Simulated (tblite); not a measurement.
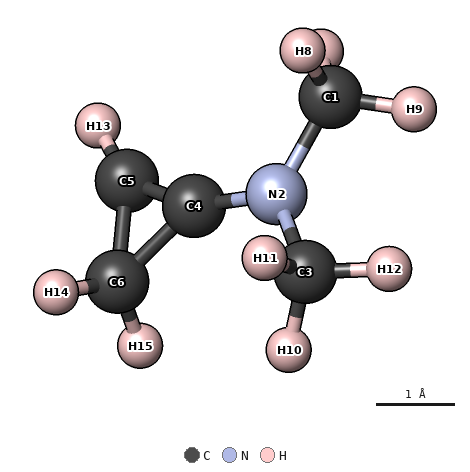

Fig. 1: The structure as given in the input (ball-and-stick view, seen at a tilt; atoms are numbered from 1 in the order of the input).

# Geometry relaxation, with input and output: C5H9N

The run: geometry relaxation of C5H9N, SMILES CN(C)C1=CC1. Method and program: GFN2-xTB geometry optimisation, gas phase (tblite 0.8.0).

The input
```
{"job": {"kind": "relax", "xc": "GFN2-xTB", "basis": "xTB"}, "charge": 0, "multiplicity": 1}
C     -1.253000     1.344900    -0.007800
N     -0.502700     0.112200     0.011000
C     -1.205800    -1.096500    -0.382500
C      0.816800     0.118900     0.195800
C      1.976800     0.626900     0.455500
C      1.917800    -0.795200     0.213100
H     -0.761100     2.144500     0.556500
H     -1.381800     1.694900    -1.035100
H     -2.248400     1.203900     0.437500
H     -0.767100    -1.994200     0.049800
H     -1.206200    -1.189600    -1.478400
H     -2.262100    -1.066700    -0.052000
H      2.569100     1.478700     0.676500
H      2.282900    -1.148800    -0.740900
H      2.020500    -1.425900     1.079200
```

The first line tells a small driver script what to run in tblite; the rest is the geometry in Å.

Launch command:
```bash
OMP_NUM_THREADS=1 python <driver script> task.json out
```

The program's output
```
step      E/eV     max force
  0    -492.89670    3.022
  1    -492.94879    3.737
  2    -493.06793    1.037
  3    -493.10251    0.522
  4    -493.12804    0.415
  5    -493.14250    0.321
  6    -493.14895    0.196
  7    -493.15288    0.181
  8    -493.15512    0.158
  9    -493.15794    0.179
 10    -493.16040    0.125
 11    -493.16242    0.120
 12    -493.16385    0.092
 13    -493.16510    0.106
 14    -493.16637    0.100
 15    -493.16778    0.114
 16    -493.16925    0.131
 17    -493.17082    0.109
 18    -493.17252    0.105
 19    -493.17434    0.119
 20    -493.17616    0.121
 21    -493.17789    0.107
 22    -493.17945    0.115
 23    -493.18073    0.099
 24    -493.18165    0.071
 25    -493.18221    0.062
 26    -493.18252    0.047
 27    -493.18272    0.046
 28    -493.18285    0.026
 29    -493.18295    0.028
 30    -493.18303    0.025
 31    -493.18313    0.038
 32    -493.18325    0.041
 33    -493.18340    0.030
 34    -493.18354    0.029
 35    -493.18367    0.025
 36    -493.18380    0.030
 37    -493.18395    0.030
 38    -493.18410    0.030
 39    -493.18425    0.027
 40    -493.18443    0.043
 41    -493.18468    0.059
 42    -493.18502    0.061
 43    -493.18536    0.044
 44    -493.18564    0.039
 45    -493.18585    0.031
 46    -493.18602    0.036
 47    -493.18617    0.022
 48    -493.18626    0.024
 49    -493.18632    0.020
 50    -493.18639    0.030
 51    -493.18649    0.031
 52    -493.18659    0.024
 53    -493.18667    0.025
 54    -493.18672    0.025
 55    -493.18677    0.023
 56    -493.18683    0.016
 57    -493.18687    0.013
 58    -493.18689    0.010
 59    -493.18691    0.011
 60    -493.18693    0.011
 61    -493.18694    0.012
 62    -493.18695    0.008
```

Trajectory as extended XYZ (Å, eV, eV/Å), 15 of the 63 frames kept, from step=0 to step=62
```
15
Properties=species:S:1:pos:R:3:forces:R:3 step=0 energy=-492.89670
C    -1.2530    1.3449   -0.0078   -0.1970   0.1650   0.0330
N    -0.5027    0.1122    0.0110   -0.7810   0.0010   0.4580
C    -1.2058   -1.0965   -0.3825   -0.3200   0.2510  -0.1690
C     0.8168    0.1189    0.1958   -2.3580   0.8190  -0.2340
C     1.9768    0.6269    0.4555    0.6480   2.9080   0.5060
C     1.9178   -0.7952    0.2131    1.4790  -2.4250  -0.2240
H    -0.7611    2.1445    0.5565    0.1600  -0.3460  -0.0850
H    -1.3818    1.6949   -1.0351   -0.1110   0.0990  -0.1250
H    -2.2484    1.2039    0.4375    0.2030  -0.1000  -0.1050
H    -0.7671   -1.9942    0.0498    0.2480   0.1650  -0.0050
H    -1.2062   -1.1896   -1.4784   -0.0360  -0.1140   0.0760
H    -2.2621   -1.0667   -0.0520    0.4910   0.1890  -0.0640
H     2.5691    1.4787    0.6765    0.0310  -0.0700  -0.0140
H     2.2829   -1.1488   -0.7409    0.2790  -0.6950  -0.0420
H     2.0205   -1.4259    1.0792    0.2640  -0.8470  -0.0070
15
Properties=species:S:1:pos:R:3:forces:R:3 step=4 energy=-493.12804
C    -1.2682    1.3543   -0.0136   -0.0130  -0.0300  -0.0030
N    -0.5393    0.1144    0.0460   -0.0200  -0.0440   0.2230
C    -1.2122   -1.0890   -0.3893   -0.0090   0.1100   0.0040
C     0.7917    0.1311    0.1930   -0.1760   0.0180  -0.0200
C     1.9510    0.6762    0.4553    0.0740   0.2580   0.0220
C     1.9405   -0.8056    0.2157    0.1950  -0.3330  -0.0260
H    -0.7477    2.1251    0.5533    0.0860  -0.0860  -0.0280
H    -1.3906    1.7030   -1.0435   -0.0780   0.0510  -0.0770
H    -2.2488    1.2011    0.4342   -0.1450   0.0650  -0.0170
H    -0.7520   -1.9757    0.0467    0.1540   0.1250  -0.0140
H    -1.2088   -1.1961   -1.4801    0.0030   0.0190  -0.0450
H    -2.2485   -1.0555   -0.0526   -0.0460   0.0380   0.0040
H     2.5835    1.4996    0.6813   -0.1750  -0.0560  -0.0450
H     2.3044   -1.1955   -0.7434    0.0270  -0.1120   0.3990
H     2.0405   -1.4792    1.0751    0.1230  -0.0220  -0.3770
15
Properties=species:S:1:pos:R:3:forces:R:3 step=9 energy=-493.15794
C    -1.2754    1.3531   -0.0135   -0.0110   0.0440  -0.0010
N    -0.5512    0.1125    0.0785   -0.0150   0.0140   0.0330
C    -1.2149   -1.0795   -0.3880    0.0100  -0.0110   0.0040
C     0.7865    0.1247    0.1938   -0.0740  -0.0750  -0.0060
C     1.9451    0.6748    0.4492   -0.0360   0.0360   0.0010
C     1.9460   -0.8105    0.2164   -0.0070  -0.0280  -0.0050
H    -0.7356    2.1131    0.5467   -0.0030   0.0430  -0.0010
H    -1.4007    1.7023   -1.0471    0.0250  -0.0530  -0.0060
H    -2.2661    1.2187    0.4267    0.0090   0.0450   0.0040
H    -0.7262   -1.9525    0.0420    0.0090  -0.0080  -0.0190
H    -1.2064   -1.1825   -1.4815    0.0100   0.0840   0.0070
H    -2.2533   -1.0526   -0.0537    0.0110  -0.0460   0.0020
H     2.5580    1.5069    0.6757   -0.0290   0.0490  -0.0110
H     2.3237   -1.2218   -0.7123    0.0660  -0.0290  -0.1640
H     2.0662   -1.4986    1.0451    0.0330  -0.0640   0.1620
15
Properties=species:S:1:pos:R:3:forces:R:3 step=13 energy=-493.16510
C    -1.2762    1.3577   -0.0106    0.0320  -0.0100  -0.0080
N    -0.5593    0.1119    0.0971   -0.0190  -0.0310   0.0750
C    -1.2160   -1.0764   -0.3852   -0.0120   0.0030  -0.0110
C     0.7809    0.1081    0.1963    0.0280  -0.0060   0.0190
C     1.9367    0.6666    0.4449   -0.0260  -0.0200  -0.0050
C     1.9485   -0.8237    0.2147    0.0290   0.0430   0.0170
H    -0.7330    2.1209    0.5421   -0.0040   0.0350  -0.0200
H    -1.3978    1.6881   -1.0496    0.0440  -0.0090  -0.0330
H    -2.2719    1.2401    0.4241    0.0430  -0.0020   0.0300
H    -0.7131   -1.9465    0.0344   -0.0330  -0.0320  -0.0510
H    -1.2022   -1.1538   -1.4800   -0.0090   0.0190  -0.0190
H    -2.2552   -1.0653   -0.0540    0.0040  -0.0470   0.0160
H     2.5314    1.5147    0.6679   -0.0070  -0.0250  -0.0190
H     2.3397   -1.2292   -0.7201   -0.0670   0.0280   0.0770
H     2.0831   -1.5053    1.0561   -0.0030   0.0540  -0.0690
15
Properties=species:S:1:pos:R:3:forces:R:3 step=18 energy=-493.17252
C    -1.2645    1.3579   -0.0093   -0.0170  -0.0210   0.0200
N    -0.5727    0.0993    0.1448    0.0160   0.0010  -0.0190
C    -1.2219   -1.0755   -0.3859    0.0020  -0.0090   0.0170
C     0.7717    0.0932    0.2095   -0.0330   0.0240   0.0460
C     1.9229    0.6639    0.4413    0.0210   0.1020   0.0130
C     1.9530   -0.8214    0.2189   -0.0650  -0.0410  -0.0060
H    -0.7290    2.1405    0.5251    0.0790  -0.0660  -0.0230
H    -1.3720    1.6624   -1.0595    0.0200  -0.0610   0.0220
H    -2.2581    1.2622    0.4306   -0.0570   0.0080  -0.0310
H    -0.7138   -1.9573    0.0006    0.0210  -0.0250  -0.0450
H    -1.2040   -1.1119   -1.4836   -0.0390   0.0320   0.0190
H    -2.2582   -1.0982   -0.0487   -0.0320   0.0270  -0.0180
H     2.5070    1.5187    0.6523    0.0690   0.0680   0.0070
H     2.3328   -1.2282   -0.7146   -0.0060  -0.0130  -0.0640
H     2.1022   -1.4973    1.0564    0.0210  -0.0260   0.0620
15
Properties=species:S:1:pos:R:3:forces:R:3 step=22 energy=-493.17945
C    -1.2572    1.3490   -0.0033   -0.0090  -0.0010  -0.0200
N    -0.5839    0.0850    0.1852   -0.0010  -0.0060   0.0040
C    -1.2290   -1.0772   -0.3833    0.0150   0.0170  -0.0160
C     0.7628    0.0922    0.2371    0.0490  -0.0440   0.0140
C     1.9148    0.6756    0.4397   -0.0160  -0.0660   0.0000
C     1.9443   -0.8188    0.2241    0.1010   0.0490   0.0260
H    -0.7034    2.1374    0.5025    0.0290  -0.0640   0.0460
H    -1.3427    1.6213   -1.0624   -0.0410  -0.0290  -0.0450
H    -2.2576    1.2845    0.4269   -0.0220   0.0160  -0.0160
H    -0.7104   -1.9732   -0.0451    0.0020   0.0240   0.0030
H    -1.2181   -1.0652   -1.4814   -0.0330   0.0260  -0.0100
H    -2.2671   -1.1204   -0.0479    0.0500   0.0340   0.0170
H     2.5023    1.5357    0.6383   -0.0220  -0.0510  -0.0150
H     2.3170   -1.2273   -0.7156   -0.0750   0.0400   0.0230
H     2.1238   -1.4905    1.0633   -0.0240   0.0530  -0.0110
15
Properties=species:S:1:pos:R:3:forces:R:3 step=27 energy=-493.18272
C    -1.2539    1.3429   -0.0042    0.0060  -0.0020  -0.0060
N    -0.5876    0.0777    0.2025    0.0080   0.0000  -0.0170
C    -1.2297   -1.0752   -0.3851   -0.0020   0.0040  -0.0040
C     0.7603    0.0865    0.2519   -0.0030  -0.0130   0.0010
C     1.9107    0.6759    0.4406   -0.0080   0.0220   0.0090
C     1.9504   -0.8140    0.2301   -0.0340  -0.0310   0.0000
H    -0.6886    2.1240    0.4990   -0.0070   0.0040   0.0010
H    -1.3370    1.5972   -1.0688   -0.0040   0.0050  -0.0080
H    -2.2580    1.2972    0.4210    0.0060  -0.0170   0.0050
H    -0.7076   -1.9754   -0.0662    0.0070   0.0050  -0.0120
H    -1.2303   -1.0380   -1.4828   -0.0090   0.0070  -0.0080
H    -2.2640   -1.1239   -0.0425    0.0010   0.0060   0.0240
H     2.4969    1.5368    0.6296    0.0120   0.0180   0.0030
H     2.3003   -1.2224   -0.7162    0.0040  -0.0070   0.0020
H     2.1336   -1.4814    1.0692    0.0230  -0.0020   0.0100
15
Properties=species:S:1:pos:R:3:forces:R:3 step=31 energy=-493.18313
C    -1.2527    1.3417   -0.0060   -0.0090   0.0070   0.0020
N    -0.5872    0.0769    0.2013    0.0000   0.0080  -0.0090
C    -1.2305   -1.0742   -0.3866   -0.0030  -0.0010   0.0020
C     0.7599    0.0848    0.2544    0.0030   0.0110   0.0040
C     1.9091    0.6769    0.4422    0.0130  -0.0200  -0.0030
C     1.9477   -0.8158    0.2319    0.0310   0.0200   0.0100
H    -0.6884    2.1226    0.4987   -0.0020   0.0100  -0.0110
H    -1.3374    1.5951   -1.0710    0.0030   0.0080   0.0070
H    -2.2560    1.2951    0.4207   -0.0060  -0.0110   0.0000
H    -0.7058   -1.9743   -0.0721    0.0040  -0.0030  -0.0160
H    -1.2349   -1.0329   -1.4845   -0.0220   0.0000   0.0060
H    -2.2625   -1.1228   -0.0364    0.0000  -0.0060   0.0020
H     2.4971    1.5382    0.6286   -0.0130  -0.0130  -0.0020
H     2.2979   -1.2231   -0.7148    0.0020  -0.0080   0.0060
H     2.1393   -1.4804    1.0716   -0.0020  -0.0040   0.0040
15
Properties=species:S:1:pos:R:3:forces:R:3 step=35 energy=-493.18367
C    -1.2531    1.3424   -0.0078    0.0100  -0.0130   0.0010
N    -0.5855    0.0781    0.1969    0.0080  -0.0100   0.0140
C    -1.2325   -1.0723   -0.3882    0.0040   0.0030  -0.0010
C     0.7607    0.0827    0.2586    0.0080  -0.0040  -0.0110
C     1.9103    0.6746    0.4437    0.0050   0.0160  -0.0050
C     1.9514   -0.8165    0.2371   -0.0070  -0.0120  -0.0030
H    -0.6894    2.1255    0.4946   -0.0130  -0.0040   0.0010
H    -1.3374    1.5957   -1.0730   -0.0160   0.0070   0.0100
H    -2.2556    1.2883    0.4209    0.0060   0.0200  -0.0140
H    -0.7011   -1.9731   -0.0867   -0.0030   0.0050  -0.0060
H    -1.2501   -1.0245   -1.4855   -0.0250   0.0000  -0.0010
H    -2.2604   -1.1243   -0.0258    0.0060  -0.0170  -0.0010
H     2.4940    1.5385    0.6268    0.0170   0.0120   0.0060
H     2.2964   -1.2270   -0.7101    0.0180  -0.0020   0.0000
H     2.1479   -1.4800    1.0765   -0.0180  -0.0010   0.0110
15
Properties=species:S:1:pos:R:3:forces:R:3 step=40 energy=-493.18443
C    -1.2515    1.3405   -0.0100   -0.0140   0.0170  -0.0020
N    -0.5810    0.0773    0.1926   -0.0150   0.0120  -0.0190
C    -1.2346   -1.0701   -0.3909   -0.0050  -0.0110   0.0000
C     0.7657    0.0806    0.2583   -0.0230   0.0290  -0.0210
C     1.9146    0.6750    0.4434   -0.0030  -0.0100  -0.0040
C     1.9554   -0.8189    0.2435    0.0030   0.0240   0.0010
H    -0.6940    2.1277    0.4919    0.0160  -0.0100   0.0130
H    -1.3430    1.5982   -1.0734    0.0180  -0.0170  -0.0070
H    -2.2544    1.2852    0.4170   -0.0010  -0.0020   0.0140
H    -0.6946   -1.9714   -0.1091    0.0130  -0.0080  -0.0090
H    -1.2808   -1.0130   -1.4871    0.0130   0.0130   0.0030
H    -2.2552   -1.1326   -0.0099    0.0020  -0.0040   0.0240
H     2.4973    1.5408    0.6268   -0.0060  -0.0290  -0.0030
H     2.3022   -1.2327   -0.7018    0.0200  -0.0050   0.0090
H     2.1496   -1.4784    1.0869   -0.0170   0.0030   0.0000
15
Properties=species:S:1:pos:R:3:forces:R:3 step=44 energy=-493.18564
C    -1.2531    1.3421   -0.0139   -0.0010  -0.0180   0.0030
N    -0.5770    0.0797    0.1769    0.0030   0.0000   0.0040
C    -1.2386   -1.0698   -0.3950    0.0120   0.0160   0.0080
C     0.7695    0.0845    0.2448   -0.0090  -0.0120  -0.0100
C     1.9192    0.6748    0.4407   -0.0190   0.0070  -0.0010
C     1.9583   -0.8185    0.2515   -0.0110  -0.0080  -0.0020
H    -0.6972    2.1266    0.4957    0.0050  -0.0190  -0.0340
H    -1.3489    1.6006   -1.0772    0.0190   0.0210   0.0220
H    -2.2546    1.2799    0.4162    0.0040  -0.0060   0.0060
H    -0.6807   -1.9702   -0.1430    0.0030   0.0320  -0.0210
H    -1.3233   -0.9962   -1.4885    0.0070  -0.0140   0.0270
H    -2.2449   -1.1468    0.0229    0.0240  -0.0030  -0.0020
H     2.5066    1.5360    0.6289   -0.0140  -0.0040  -0.0040
H     2.3212   -1.2414   -0.6835   -0.0050   0.0040  -0.0100
H     2.1391   -1.4733    1.1016   -0.0180   0.0030   0.0130
15
Properties=species:S:1:pos:R:3:forces:R:3 step=49 energy=-493.18632
C    -1.2521    1.3398   -0.0158    0.0060   0.0120  -0.0010
N    -0.5758    0.0786    0.1742   -0.0050   0.0040  -0.0050
C    -1.2410   -1.0672   -0.3970    0.0020  -0.0120  -0.0040
C     0.7701    0.0818    0.2393   -0.0070   0.0150   0.0070
C     1.9175    0.6747    0.4387    0.0060  -0.0030   0.0000
C     1.9586   -0.8203    0.2585    0.0000   0.0060   0.0020
H    -0.6942    2.1247    0.4889    0.0140   0.0040   0.0100
H    -1.3462    1.6010   -1.0782   -0.0060   0.0030   0.0000
H    -2.2530    1.2778    0.4162    0.0120   0.0000  -0.0030
H    -0.6668   -1.9647   -0.1791    0.0180  -0.0050   0.0060
H    -1.3563   -0.9771   -1.4856   -0.0030  -0.0020  -0.0050
H    -2.2336   -1.1620    0.0477    0.0000  -0.0100   0.0000
H     2.5053    1.5354    0.6262   -0.0150   0.0050  -0.0040
H     2.3295   -1.2471   -0.6715   -0.0120  -0.0070  -0.0040
H     2.1335   -1.4675    1.1156   -0.0100  -0.0080   0.0010
15
Properties=species:S:1:pos:R:3:forces:R:3 step=53 energy=-493.18667
C    -1.2502    1.3422   -0.0164   -0.0050  -0.0030   0.0000
N    -0.5757    0.0797    0.1696    0.0070   0.0070  -0.0170
C    -1.2393   -1.0691   -0.3980    0.0060   0.0070   0.0010
C     0.7695    0.0838    0.2362   -0.0010  -0.0020   0.0020
C     1.9175    0.6745    0.4379   -0.0050   0.0100   0.0040
C     1.9557   -0.8207    0.2597    0.0010   0.0000   0.0030
H    -0.6887    2.1239    0.4905   -0.0110  -0.0070  -0.0020
H    -1.3477    1.6072   -1.0777    0.0060  -0.0010   0.0050
H    -2.2498    1.2764    0.4168   -0.0030   0.0240   0.0070
H    -0.6561   -1.9624   -0.1838   -0.0050   0.0030  -0.0030
H    -1.3635   -0.9783   -1.4856    0.0030  -0.0060   0.0010
H    -2.2284   -1.1692    0.0538    0.0060  -0.0170   0.0000
H     2.5017    1.5374    0.6256    0.0030   0.0010  -0.0020
H     2.3280   -1.2496   -0.6689   -0.0100  -0.0080   0.0010
H     2.1228   -1.4678    1.1184    0.0080  -0.0080  -0.0020
15
Properties=species:S:1:pos:R:3:forces:R:3 step=58 energy=-493.18689
C    -1.2497    1.3432   -0.0173   -0.0020   0.0050   0.0000
N    -0.5753    0.0804    0.1649   -0.0070   0.0000   0.0060
C    -1.2384   -1.0696   -0.3996    0.0010  -0.0050  -0.0020
C     0.7692    0.0838    0.2363   -0.0060   0.0050   0.0030
C     1.9167    0.6752    0.4383    0.0030  -0.0060   0.0010
C     1.9545   -0.8211    0.2631   -0.0030   0.0000   0.0000
H    -0.6865    2.1231    0.4900    0.0030   0.0040   0.0000
H    -1.3471    1.6096   -1.0780   -0.0060   0.0040   0.0000
H    -2.2485    1.2820    0.4187   -0.0020   0.0010  -0.0020
H    -0.6479   -1.9601   -0.1951    0.0040  -0.0010  -0.0040
H    -1.3736   -0.9752   -1.4856    0.0000  -0.0060   0.0010
H    -2.2220   -1.1807    0.0617    0.0030   0.0010  -0.0020
H     2.4995    1.5398    0.6237    0.0050  -0.0090  -0.0010
H     2.3244   -1.2539   -0.6647    0.0010   0.0030  -0.0030
H     2.1202   -1.4686    1.1219    0.0060   0.0040   0.0050
15
Properties=species:S:1:pos:R:3:forces:R:3 step=62 energy=-493.18695
C    -1.2501    1.3443   -0.0178    0.0010  -0.0010   0.0000
N    -0.5759    0.0809    0.1636    0.0030   0.0030  -0.0020
C    -1.2381   -1.0702   -0.4006    0.0020   0.0050   0.0040
C     0.7686    0.0844    0.2365    0.0000  -0.0050   0.0020
C     1.9170    0.6744    0.4385   -0.0060   0.0050  -0.0020
C     1.9536   -0.8216    0.2646   -0.0010  -0.0010   0.0000
H    -0.6857    2.1235    0.4895   -0.0020  -0.0010  -0.0030
H    -1.3485    1.6117   -1.0782   -0.0020   0.0000   0.0020
H    -2.2488    1.2837    0.4188    0.0010   0.0000  -0.0010
H    -0.6438   -1.9594   -0.2015    0.0050   0.0000   0.0020
H    -1.3793   -0.9749   -1.4855    0.0020   0.0030  -0.0030
H    -2.2188   -1.1849    0.0655   -0.0050  -0.0040   0.0000
H     2.5010    1.5382    0.6230    0.0050  -0.0040   0.0000
H     2.3240   -1.2549   -0.6629   -0.0010   0.0000   0.0010
H     2.1205   -1.4674    1.1246   -0.0010   0.0000  -0.0010
```

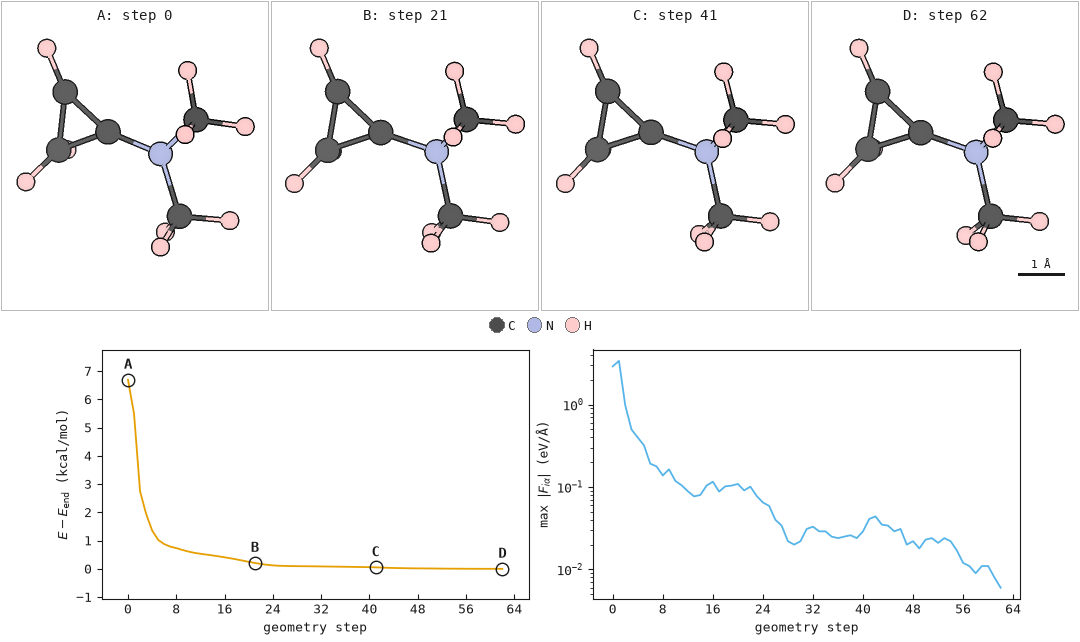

Fig. 2: Frames of the relaxation (ball-and-stick view, seen at a tilt) above the curves, on which the letters mark them (steps are counted from 0).

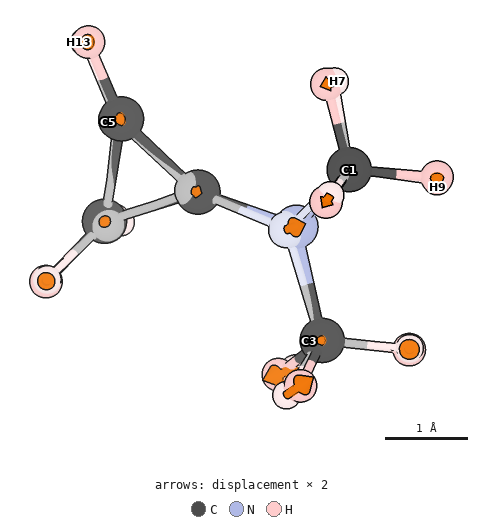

Fig. 3: Start (faint) and end (solid) with the displacements as orange arrows, magnified 2 times (ball-and-stick view, seen at a tilt). The two geometries are laid on each other by the best rigid fit. H10 moves most after the best rigid fit: 0.28 Å. By element the largest moves are H 0.28 Å, N 0.17 Å, C 0.08 Å. Among the contacts that change: C5–C6 1.444 → 1.507 Å, C4–C6 1.431 → 1.492 Å, C3–H12 1.107 → 1.092 Å, C4–C5 1.293 → 1.307 Å. Among the angles that change: H14–C6–H15 119.1° → 112.6°, N2–C4–C5 156.7° → 152.5°, C5–C6–H15 116.0° → 120.1°. After 62 geometry steps the energy has fallen by 6.69 kcal/mol. The largest force component goes from 2.9 to 0.006 eV/Å. (Atoms are counted from 1 in the order of the input.)

Summary

```json
{"quantity": "outcome", "value": "converged"}
{"quantity": "total energy", "value": "−493.1870 eV"}
{"quantity": "hardware", "value": "1 CPU thread, shared host"}
{"quantity": "peak memory", "value": "0.18 GiB"}
```

The GFN2-xTB geometry optimisation behind this (15 atoms in its input) needed 0.26 s of wall time on one thread of Arm Neoverse V1. The machine was shared with other jobs.
